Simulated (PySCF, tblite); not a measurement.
# C₇H₁₀BBrO: geometry, infrared bands and NMR shifts

Aim: predict the infrared bands and NMR shifts of C₇H₁₀BBrO (`C=C[C@H](C)OBC#CCBr`).

The runs use tblite 0.8.0 and PySCF 2.14.0, with density-fitted response routines of our own; the level of theory stands in each step. All values are computed, except where a source is named. Atoms are numbered from 0 throughout.

## 1. The molecule as given

20 atoms, charge 0, multiplicity 1; geometry from: force field or distance geometry start.

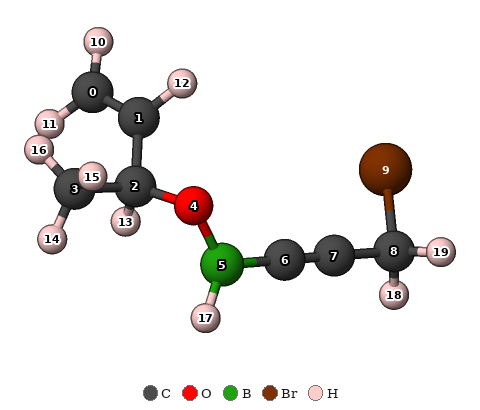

The starting geometry (carbon dark grey, oxygen red, boron green, bromine brown, hydrogen pink), atoms numbered.

## 2. Geometry optimisation with GFN2-xTB

Job settings and geometry (Å):

```
{"job": {"kind": "relax", "xc": "GFN2-xTB", "basis": "xTB"}, "charge": 0, "multiplicity": 1}
C     -2.652200     1.275000     0.477300
C     -1.780600     0.305200     0.684600
C     -1.252300    -0.584400    -0.386700
C     -2.426000    -1.417300    -0.933200
O     -0.208300    -1.365800     0.024000
B      0.997500    -1.055900    -0.737100
C      2.164000    -0.256400    -0.125100
C      3.084700     0.361000     0.370200
C      4.206000     1.128400     0.950300
Br     3.432700     2.529000     2.037200
H     -2.993700     1.876300     1.305600
H     -2.999800     1.401100    -0.541400
H     -1.451900     0.189400     1.749800
H     -0.886300     0.088300    -1.203100
H     -2.269300    -1.559200    -2.013900
H     -2.461500    -2.401000    -0.375700
H     -3.354300    -0.873200    -0.722900
H      1.180400    -1.714500    -1.722700
H      4.790900     1.612600     0.124000
H      4.874600     0.472200     1.538300
```

On the command line:

```console
$ OMP_NUM_THREADS=1 python probes_run.py task.json out
```

This one command runs all jobs of the session in turn.

Output:

```text
step      E/eV     max force
  0    -799.07856    2.852
  1    -799.34867    1.224
  2    -799.44137    2.350
  3    -799.49624    2.356
  4    -799.57019    0.901
  5    -799.60943    0.498
  6    -799.63349    0.657
  7    -799.67045    0.653
  8    -799.70096    0.620
  9    -799.73408    0.599
 10    -799.77537    0.985
 11    -799.81580    1.044
 12    -799.85818    0.550
 13    -799.88413    0.300
 14    -799.90560    0.518
 15    -799.93118    0.706
 16    -799.95852    0.753
 17    -799.98550    0.376
 18    -800.00860    0.464
 19    -800.02813    0.606
 20    -800.04801    0.475
 21    -800.08110    0.364
 22    -800.10597    0.365
 23    -800.12841    0.374
 24    -800.14312    0.301
 25    -800.15572    0.233
 26    -800.16637    0.253
 27    -800.17571    0.240
 28    -800.18359    0.272
 29    -800.19150    0.233
 30    -800.20094    0.345
 31    -800.21209    0.442
 32    -800.22328    0.374
 33    -800.23228    0.259
 34    -800.24212    0.285
 35    -800.25245    0.529
 36    -800.26387    0.486
 37    -800.27556    0.353
 38    -800.28740    0.264
 39    -800.29849    0.283
 40    -800.31080    0.469
 41    -800.31952    0.476
 42    -800.32822    0.407
 43    -800.33675    0.241
 44    -800.34581    0.390
 45    -800.35144    0.450
 46    -800.35753    0.324
 47    -800.36137    0.126
 48    -800.36372    0.093
 49    -800.36496    0.207
 50    -800.36629    0.114
 51    -800.36820    0.148
 52    -800.37081    0.140
 53    -800.37271    0.121
 54    -800.37555    0.211
 55    -800.37914    0.175
 56    -800.38270    0.163
 57    -800.38548    0.123
 58    -800.38786    0.146
 59    -800.39073    0.145
 60    -800.39444    0.149
 61    -800.39870    0.210
 62    -800.40272    0.159
 63    -800.40672    0.146
 64    -800.41008    0.159
 65    -800.41268    0.121
 66    -800.41434    0.099
 67    -800.41572    0.105
 68    -800.41712    0.100
 69    -800.41875    0.085
 70    -800.42024    0.103
 71    -800.42161    0.084
 72    -800.42295    0.093
 73    -800.42431    0.080
 74    -800.42541    0.097
 75    -800.42627    0.108
 76    -800.42707    0.084
 77    -800.42813    0.123
 78    -800.42944    0.133
 79    -800.43070    0.076
 80    -800.43169    0.067
 81    -800.43262    0.104
 82    -800.43375    0.112
 83    -800.43505    0.168
 84    -800.43650    0.112
 85    -800.43830    0.103
 86    -800.44070    0.104
 87    -800.44374    0.134
 88    -800.44649    0.152
 89    -800.44817    0.106
 90    -800.44928    0.080
 91    -800.45057    0.104
 92    -800.45250    0.167
 93    -800.45442    0.142
 94    -800.45585    0.095
 95    -800.45698    0.094
 96    -800.45811    0.097
 97    -800.45952    0.127
 98    -800.46103    0.101
 99    -800.46256    0.089
100    -800.46371    0.082
101    -800.46459    0.088
102    -800.46533    0.109
103    -800.46624    0.071
104    -800.46726    0.074
105    -800.46817    0.073
106    -800.46935    0.142
107    -800.47059    0.086
108    -800.47196    0.087
109    -800.47318    0.063
110    -800.47414    0.083
111    -800.47470    0.068
112    -800.47532    0.064
113    -800.47637    0.083
114    -800.47714    0.096
115    -800.47799    0.061
116    -800.47878    0.068
117    -800.47985    0.089
118    -800.48136    0.144
119    -800.48328    0.154
120    -800.48468    0.133
121    -800.48294    0.219
122    -800.48596    0.063
123    -800.48642    0.053
124    -800.48862    0.107
125    -800.48995    0.129
126    -800.49258    0.126
127    -800.49428    0.089
128    -800.49521    0.077
129    -800.49621    0.082
130    -800.49726    0.088
131    -800.49853    0.070
132    -800.49950    0.070
133    -800.50021    0.080
134    -800.50091    0.089
135    -800.50176    0.075
136    -800.50253    0.063
137    -800.50304    0.043
138    -800.50331    0.063
139    -800.50353    0.055
140    -800.50391    0.050
141    -800.50439    0.045
142    -800.50507    0.058
143    -800.50568    0.060
144    -800.50612    0.059
145    -800.50654    0.058
146    -800.50691    0.066
147    -800.50728    0.051
148    -800.50751    0.035
149    -800.50770    0.026
150    -800.50792    0.027
151    -800.50817    0.031
152    -800.50833    0.033
153    -800.50849    0.029
154    -800.50861    0.026
155    -800.50869    0.046
156    -800.50877    0.041
157    -800.50885    0.018
158    -800.50893    0.021
159    -800.50898    0.026
160    -800.50909    0.050
161    -800.50921    0.054
162    -800.50938    0.056
163    -800.50962    0.041
164    -800.50996    0.046
165    -800.51046    0.054
166    -800.51114    0.062
167    -800.51193    0.058
168    -800.51257    0.044
169    -800.51290    0.030
170    -800.51307    0.037
171    -800.51318    0.027
172    -800.51328    0.023
173    -800.51338    0.023
174    -800.51346    0.026
175    -800.51350    0.016
176    -800.51354    0.012
177    -800.51357    0.014
178    -800.51359    0.010
```

Along the way: (not every step is listed)

```csv
step,energy from step 0 (eV),largest force (eV/Å)
0,0.0000,2.8522
1,-0.2701,1.2244
2,-0.3628,2.3499
3,-0.4177,2.3557
4,-0.4916,0.9007
5,-0.5309,0.4984
6,-0.5549,0.6569
7,-0.5919,0.6527
8,-0.6224,0.6203
24,-1.0646,0.3014
40,-1.2322,0.4688
56,-1.3041,0.1630
72,-1.3444,0.0934
88,-1.3679,0.1520
104,-1.3887,0.0738
120,-1.4061,0.1327
136,-1.4240,0.0626
152,-1.4298,0.0329
168,-1.4340,0.0445
173,-1.4348,0.0226
174,-1.4349,0.0255
175,-1.4349,0.0158
176,-1.4350,0.0122
177,-1.4350,0.0144
178,-1.4350,0.0097
```

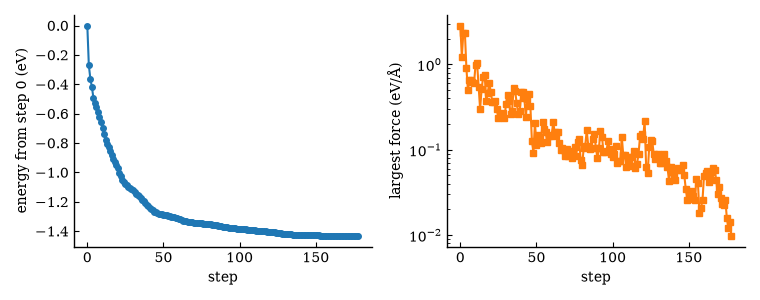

Energy and largest force along the relaxation.

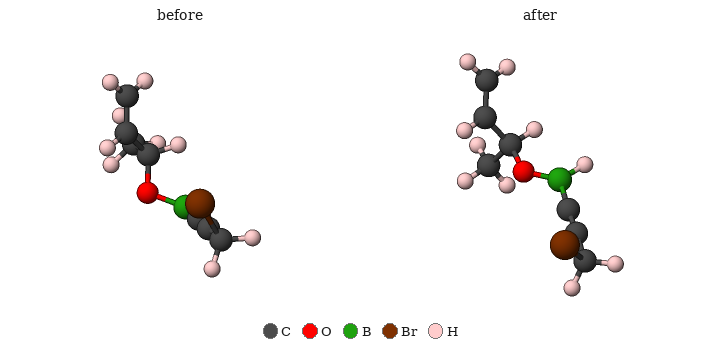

Before and after, at one scale.

Distances of close pairs at the start and the end, largest changes first:

```
  bond  before (Å)  after (Å)  change (Å)
 O4–B5       1.459      1.325      -0.134
 C2–O4       1.367      1.413      +0.046
C8–Br9       1.934      1.980      +0.046
C3–H15       1.131      1.087      -0.044
 C7–C8       1.477      1.436      -0.041
C1–H12       1.121      1.081      -0.040
C8–H18       1.122      1.091      -0.031
C2–H13       1.119      1.101      -0.019
```

The next job starts from the end point, and lists it.

## 3. Harmonic vibrations with GFN2-xTB

Job settings and geometry (Å):

```
{"job": {"kind": "ir", "xc": "GFN2-xTB", "basis": "xTB"}, "charge": 0, "multiplicity": 1}
C     -3.347768     1.252296     0.102954
C     -2.385469     0.438525     0.490650
C     -1.517257    -0.353018    -0.448125
C     -1.897802    -1.836611    -0.400144
O     -0.171467    -0.219554    -0.037100
B      0.822860     0.191955    -0.809927
C      2.209725     0.271116    -0.181243
C      3.323791     0.335367     0.276315
C      4.630136     0.450017     0.862673
Br     4.610270     1.711004     2.389658
H     -3.956847     1.788949     0.809785
H     -3.572625     1.411002    -0.939290
H     -2.162653     0.288271     1.537608
H     -1.636796     0.021419    -1.476110
H     -1.265392    -2.404499    -1.078966
H     -1.759588    -2.219709     0.607829
H     -2.937546    -1.960382    -0.690246
H      0.677703     0.495638    -1.945695
H      5.359773     0.850860     0.157936
H      4.971804    -0.501967     1.271123
```

Output:

```text
mode    cm-1     km/mol
  1     -11.8      2.71
  2      27.8      0.58
  3      35.5      0.52
  4      55.6      2.89
  5      75.7      1.57
  6     103.1      2.18
  7     189.1      0.07
  8     212.6      1.28
  9     237.6      4.45
 10     256.4      3.07
 11     295.6      1.91
 12     352.3      1.84
 13     370.4      2.88
 14     407.9      1.02
 15     420.5      2.91
 16     537.7      3.81
 17     582.6     10.08
 18     666.4      2.25
 19     775.0     78.30
 20     790.8      8.51
 21     857.8      1.11
 22     870.5      5.26
 23     901.6      9.29
 24     928.1      8.15
 25     982.8     11.95
 26    1019.4     19.64
 27    1050.6     73.08
 28    1073.2     18.27
 29    1110.8      0.97
 30    1116.2     36.33
 31    1157.9      1.35
 32    1176.0      6.31
 33    1198.8     55.14
 34    1254.4      5.99
 35    1295.1      8.65
 36    1312.2     12.12
 37    1344.3    538.99
 38    1391.6      3.09
 39    1396.8      0.74
 40    1413.8      0.07
 41    1476.8      3.30
 42    1488.6      2.87
 43    1717.8      3.80
 44    2321.0     60.10
 45    2499.3    182.35
 46    2862.3     59.31
 47    2969.8      1.99
 48    2972.9      6.01
 49    3034.0     27.16
 50    3046.1     12.87
 51    3048.8     31.46
 52    3077.8     16.53
 53    3099.4     24.61
 54    3129.3     40.27
```

Which atoms move in the most intense modes:

```
cm⁻¹  km/mol                        atoms
 775    78.3            H17 57 %, B5 33 %
1051    73.1                     H17 66 %
1199    55.1  H18 38 %, H19 30 %, C8 22 %
1344   539.0             B5 57 %, O4 34 %
2321    60.1             C7 52 %, C6 47 %
2499   182.3                     H17 93 %
2862    59.3                     H13 93 %
3129    40.3           H10 68 %, H11 20 %
```

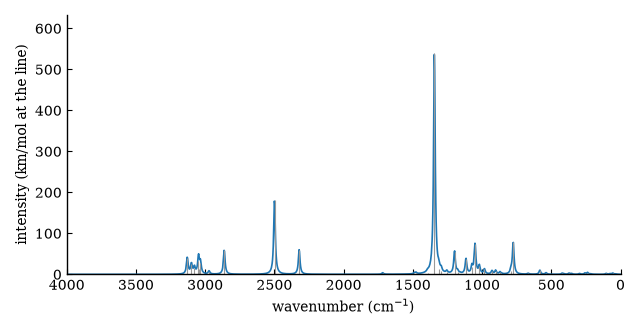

The infrared spectrum from these modes, unscaled. Lines are broadened to a width of 14 cm⁻¹ (Lorentzian).

## 4. NMR shieldings: PBE0/pcSseg-1

The job, as its differences from that of step 3:

```diff
@@ -1,2 +1,2 @@
-{"job": {"kind": "ir", "xc": "GFN2-xTB", "basis": "xTB"}, "charge": 0, "multiplicity": 1}
+{"job": {"kind": "nmr", "xc": "PBE0", "basis": "pcSseg-1"}, "charge": 0, "multiplicity": 1}
 C     -3.347768     1.252296     0.102954
```

With the program's defaults for keys left out, this is: GIAO PBE0/pcSseg-1 NMR shielding, non-relativistic, gas phase.

Output:

```text
coarse grid: 78672 points
cycle   1  E = -2945.7763204579  dE =  5.274e-02  |g| = 9.591e-01  |ddm| = 4.376e+00
cycle   2  E = -2945.6309084507  dE =  1.454e-01  |g| = 1.134e+00  |ddm| = 1.519e+00
cycle   3  E = -2945.8523581397  dE = -2.214e-01  |g| = 4.005e-01  |ddm| = 1.139e+00
cycle   4  E = -2945.8836456671  dE = -3.129e-02  |g| = 1.313e-01  |ddm| = 3.692e-01
cycle   5  E = -2945.8872179256  dE = -3.572e-03  |g| = 4.973e-02  |ddm| = 1.243e-01
cycle   6  E = -2945.8877472922  dE = -5.294e-04  |g| = 1.069e-02  |ddm| = 3.945e-02
cycle   7  E = -2945.8877722661  dE = -2.497e-05  |g| = 2.903e-03  |ddm| = 1.052e-02
cycle   8  E = -2945.8877740615  dE = -1.795e-06  |g| = 1.151e-03  |ddm| = 3.169e-03
final grid: 167672 points
cycle   9  E = -2945.8877660469  dE =  5.878e-07  |g| = 1.944e-03  |ddm| = 3.436e-03
cycle  10  E = -2945.8877639936  dE =  2.053e-06  |g| = 3.448e-03  |ddm| = 4.178e-03
cycle  11  E = -2945.8877669920  dE = -2.998e-06  |g| = 2.794e-04  |ddm| = 2.679e-03
cycle  12  E = -2945.8877670102  dE = -1.824e-08  |g| = 6.010e-05  |ddm| = 2.228e-04
cycle  13  E = -2945.8877670111  dE = -9.272e-10  |g| = 1.094e-05  |ddm| = 5.613e-05
converged SCF energy = -2945.8877670111

GIAO shielding tensors (ppm)
atom      isotropic    diamagn.    paramagn.     s11        s22        s33       span
  0 C       66.335     252.871    -186.536    -44.319     78.944    164.379    208.698
  1 C       35.709     255.926    -220.217    -85.360     47.974    144.512    229.872
  2 C      100.023     238.722    -138.699     78.479     82.983    138.606     60.127
  3 C      158.414     247.655     -89.241    133.985    158.088    183.170     49.184
  4 O       83.003     401.620    -318.617   -121.208     70.116    300.101    421.309
  5 B       68.197     198.852    -130.656     47.725     56.502    100.363     52.638
  6 C       83.721     256.863    -173.142      2.202      6.107    242.854    240.653
  7 C       78.449     274.237    -195.788    -17.856      7.200    246.004    263.861
  8 C      155.706     249.398     -93.692    133.905    155.053    178.160     44.255
  9 Br    2094.013    3123.279   -1029.265   1391.499   1835.608   3054.934   1663.435
 10 H       26.357      27.935      -1.579     23.614     25.355     30.102      6.488
 11 H       26.308      30.837      -4.528     22.823     25.603     30.498      7.675
 12 H       25.237      31.983      -6.746     22.324     25.077     28.308      5.984
 13 H       27.063      32.360      -5.297     24.976     27.099     29.113      4.137
 14 H       30.317      30.067       0.250     26.818     28.339     35.795      8.977
 15 H       29.972      30.015      -0.043     27.111     28.562     34.244      7.133
 16 H       30.605      28.460       2.145     26.715     28.476     36.624      9.909
 17 H       26.824      32.241      -5.418     24.698     27.342     28.432      3.734
 18 H       27.489      26.705       0.784     20.409     26.915     35.142     14.732
 19 H       27.538      28.440      -0.902     20.827     26.903     34.883     14.056
```

It took 75 s on 1 thread of Arm Neoverse V2, shared host; peak memory 1.1 GiB.

The references, computed at this level on geometries of the same kind, shield at (ppm): ¹H TMS 31.72, ¹³C TMS 186.9, ¹⁷O H2O 336.1, ¹¹B BF3·OEt2 100.1, ⁷⁹Br HBr 2622. Their shielding less the atom's gives the shift. The references are single molecules in the gas phase, so shifts against H2O, NH3, PH3, H3PO4 or CFCl3 are not on the usual liquid scales and can be off by tens of ppm. Atoms listed in one row are averaged.

| atoms | environment | σ (ppm) | δ (ppm) | δ scaled to CDCl3 |
| --- | --- | --- | --- | --- |
| C1 | alkene CH | 35.7 | 151.2 | 145.7 |
| C0 | terminal =CH2 carbon | 66.3 | 120.6 | 115.8 |
| C7 | alkyne carbon | 78.4 | 108.5 | 104.0 |
| C6 | alkyne carbon | 83.7 | 103.2 | 98.8 |
| C2 | allylic sp3 CH bonded to O | 100.0 | 86.9 | 82.9 |
| C8 | propargylic sp3 CH2 bonded to Br | 155.7 | 31.2 | 13.7 |
| C3 | methyl carbon | 158.4 | 28.5 | 25.9 |
| H12 | hydrogen on an alkene CH | 25.24 | 6.48 | 6.22 |
| H11 | hydrogen on a terminal =CH2 carbon | 26.31 | 5.41 | 5.20 |
| H10 | hydrogen on a terminal =CH2 carbon | 26.36 | 5.36 | 5.16 |
| H17 | hydrogen on a boron bonded to C, O | 26.82 | 4.89 | – |
| H13 | hydrogen on an allylic sp3 CH bonded to O | 27.06 | 4.65 | 4.49 |
| H18 | hydrogen on a propargylic sp3 CH2 bonded to Br | 27.49 | 4.23 | 4.09 |
| H19 | hydrogen on a propargylic sp3 CH2 bonded to Br | 27.54 | 4.18 | 4.05 |
| H14, H15, H16 | hydrogen on a methyl carbon | 30.30 | 1.42 | 1.44 |
| O4 | oxygen bonded to C, B | 83.0 | 253.1 | – |
| B5 | boron bonded to C, O, H | 68.2 | 31.9 | – |
| Br9 | bromine bonded to C | 2094 | 528 | – |

The scaled column applies a straight-line fit of computed shieldings to shifts measured in CDCl3, with any fitted terms for Cl, Br or S neighbours (root-mean-square error 0.16 ppm for H, 1.9 ppm for C).

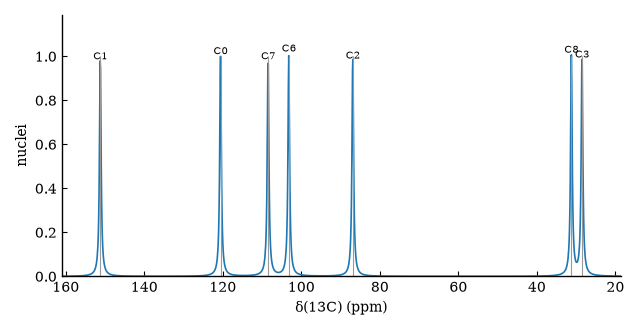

¹³C lines at the computed shifts, without couplings. Lines are broadened to a width of 0.49 ppm (Lorentzian).

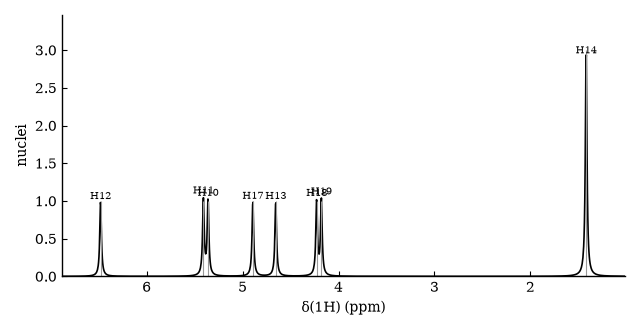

¹H lines at the computed shifts, without couplings. Lines are broadened to a width of 0.02 ppm (Lorentzian).

Charges from the same density, by scheme (e):

```
atoms  Mulliken    IAO  Hirshfeld  ESP fit
   C0     -0.13  -0.31      -0.10    -0.45
   C1     -0.18  -0.14      -0.04    -0.18
   C2      0.01   0.10       0.06     0.39
   C3     -0.21  -0.42      -0.12    -0.56
   O4     -0.45  -0.34      -0.14    -0.41
   B5      0.39   0.23       0.18     0.71
   C6     -0.14  -0.15      -0.12    -0.64
   C7     -0.03  -0.02      -0.04     0.44
   C8     -0.23  -0.30      -0.03    -0.72
  Br9     -0.16  -0.05      -0.05    -0.04
```

Mulliken charges:

C0 -0.13; C1 -0.18; C2 0.01; C3 -0.21; O4 -0.45; B5 0.39; C6 -0.14; C7 -0.03; C8 -0.23; Br9 -0.16; H10 0.12; H11 0.11; H12 0.11; H13 0.11; H14 0.12; H15 0.12; H16 0.12; H17 -0.08; H18 0.19; H19 0.19

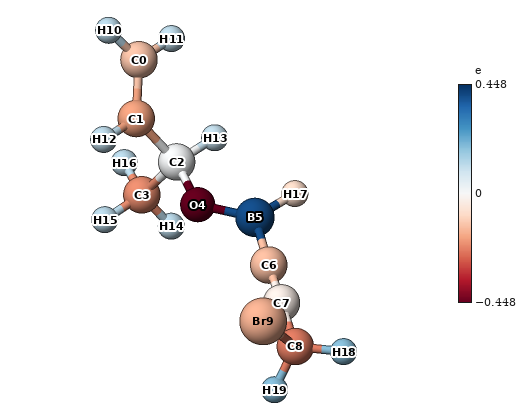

Mulliken charges, as colours on the atoms.

Mayer bond orders: C0–C1 1.98, C1–C2 1.01, C2–C3 1.04, C2–O4 0.81, O4–B5 1.30, B5–C6 1.04, C6–C7 2.49, C7–C8 1.06, C8–Br9 1.05.

Orbitals, density, ELF and potential are computed afterwards from the orbital file.

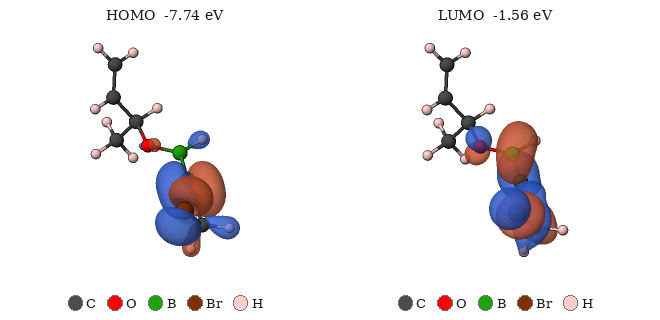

Frontier orbitals at PBE0/pcSseg-1; each surface holds 70 % of the orbital's density, blue and red mark the sign.

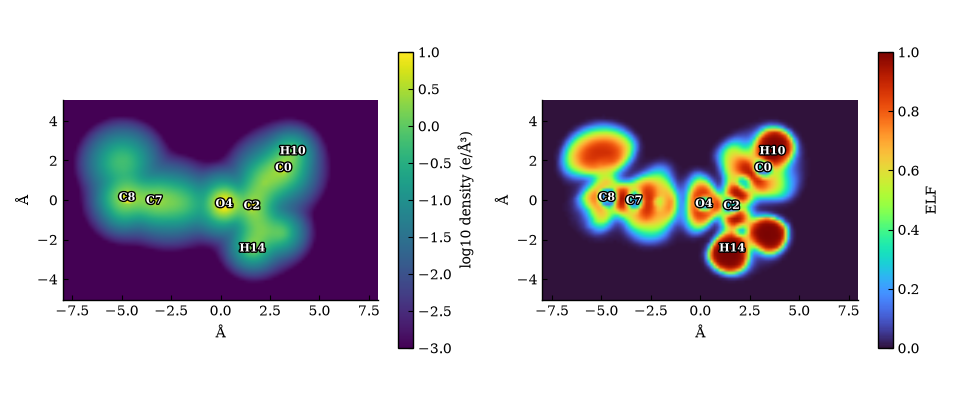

Density (left) and ELF (right) in a plane through or near 7 of the atoms.

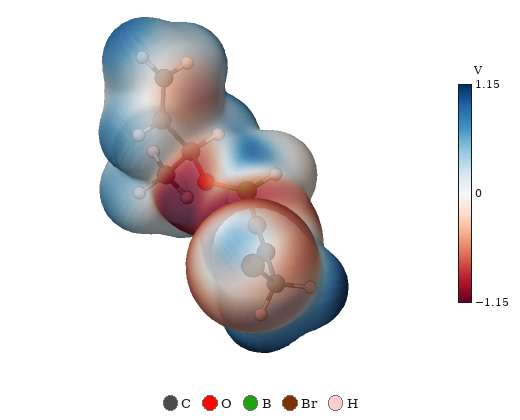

The potential that a unit positive charge feels on the 0.002 e/bohr³ surface, from -1.07 V near O4 to 1.15 V near H19.

## 5. Outcome

| quantity | value |
| --- | --- |
| strongest single infrared mode (GFN2-xTB) | 1344 cm⁻¹, 539 km/mol |
| zero-point energy (GFN2-xTB) | 94.3 kcal/mol |
| ¹³C shifts against TMS (PBE0/pcSseg-1) | 151.2, 120.6, 108.5, 103.2, 86.9, 31.2, 28.5 ppm |
| ¹H shifts against TMS (PBE0/pcSseg-1, means over atoms taken as alike) | 6.48, 5.41, 5.36, 4.89, 4.65, 4.23, 4.18, 1.42 ppm |
| ¹⁷O shifts against H2O (PBE0/pcSseg-1) | 253.1 ppm |
| ¹¹B shifts against BF3·OEt2 (PBE0/pcSseg-1) | 31.9 ppm |
| ⁷⁹Br shifts against HBr (PBE0/pcSseg-1) | 528 ppm |
| surface potential, least and greatest | -1.07 V and 1.15 V |

In words: Relaxing lowered the energy by 1.435 eV in 178 steps; the close pair that moved most is O4–B5, from 1.459 to 1.325 Å. The lowest mode is slightly imaginary (12i cm⁻¹), a soft motion within the noise of the Hessian, so the minimum is not strictly shown. The strongest single mode, at 1344 cm⁻¹, moves mainly B5 and O4. Unscaled tight-binding wavenumbers are off by several per cent, some by more. Its intensities can rank the bands wrongly. C8 stands next to heavy halogen, whose spin-orbit shielding this run leaves out, so the computed shift lies too far downfield, most of all for carbon beside Br or I. The most deshielded carbon is C1 (alkene CH), at 151.2 ppm: as expected for a trigonal carbon in a double bond. H12 (hydrogen on an alkene CH) lies farthest downfield among hydrogen, at 6.48 ppm; attached to an sp2 carbon and in the plane of the double bond. At PBE0/pcSseg-1: The widest tensor belongs to Br9: span 1663 ppm, with a paramagnetic part of -1029 ppm. By nearest atom (PBE0/pcSseg-1), the HOMO sits on Br9 31 %; C6, C7 about 27 % each and the LUMO on B5 21 %; Br9 21 %. Spin-orbit coupling is left out, which matters for shieldings and couplings at and beside the heavy atoms.
